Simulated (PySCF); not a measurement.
**Atomic calculation for He⁺**

- system: He⁺, configuration 1s1, multiplicity 2.
- method: unrestricted HF, STO-3G, non-relativistic, point nucleus (PySCF)

### Outcome

- outcome: converged
- total energy: −1.931748 hartree
- kinetic energy: 1.411763 hartree
- −E/T (1 by the virial theorem at the basis-set limit): 1.3683
- ⟨S²⟩: 0.750
- SCF iterations: 1
- hardware: 1 thread of AMD EPYC, 23 GiB of memory available, shared host

### What is odd here

This input holds a deliberate oddity: minimal basis. The program ran to the end. Its numbers are those of this setting; this run alone doesn't show how far the oddity moves them.

### The input
```python
from pyscf import gto, scf, dft, mp, cc
import basis_set_exchange as bse
mol = gto.M(atom="He 0 0 0", charge=1, spin=1, symmetry="D2h",
            basis=gto.basis.parse(bse.get_basis("STO-3G", elements=["He"], fmt="nwchem", header=False)))
mf = scf.UHF(mol)
mf.irrep_nelec = {'Ag': (1, 0)}
mf.kernel()
```

The script is an equivalent of what the driver set up; the driver started from orbitals of its own, so the log can be shorter than this script's would be, and it computed the properties (radii, ⟨L²⟩, response) afterwards. It held the occupations shell by shell, which the script's counts by irreducible representation don't always enforce.

Launched within a batch (the task file carries these settings):
```bash
OMP_NUM_THREADS=1 python <driver script> TASK.json OUT
```

### The program's output (extracts)
```
damping factor = 0
level_shift factor = 0
DIIS = <class 'pyscf.scf.diis.CDIIS'>
diis_start_cycle = 1
diis_space = 10
diis_damp = 0
SCF conv_tol = 1e-09
SCF conv_tol_grad = None
number electrons alpha = 1  beta = 0
cycle= 1 E= -1.93174844831773  delta_E=    0  |g|=    0  |ddm|=    0
converged SCF energy = -1.93174844831773  <S^2> = 0.75  2S+1 = 2
```

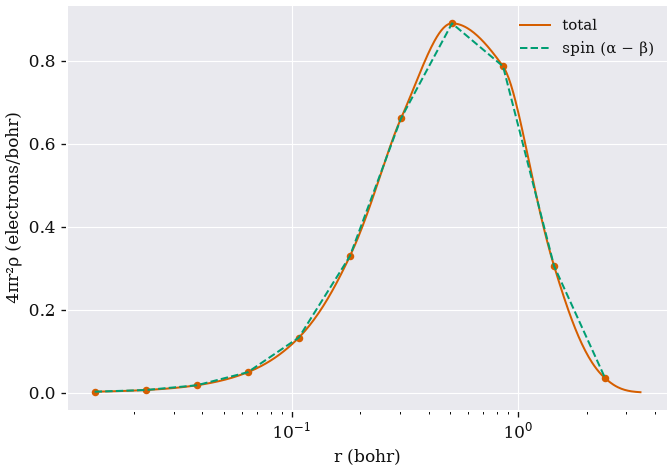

*Spherically averaged radial density 4πr²ρ of the mean field and its spin part; markers are the stored points, which are sparse, and the line is a monotone interpolation between them.*

The largest stored value is 0.890 electrons/bohr at r = 0.51 bohr. Root-mean-square radii of the shells: 1s 1.02 bohr.

Cost: the PySCF run behind this took 0.02 s of wall time on one thread of AMD EPYC 7B13. The machine was shared with other jobs, which can slow a run. Work shared with other runs, such as the integrals, isn't counted.
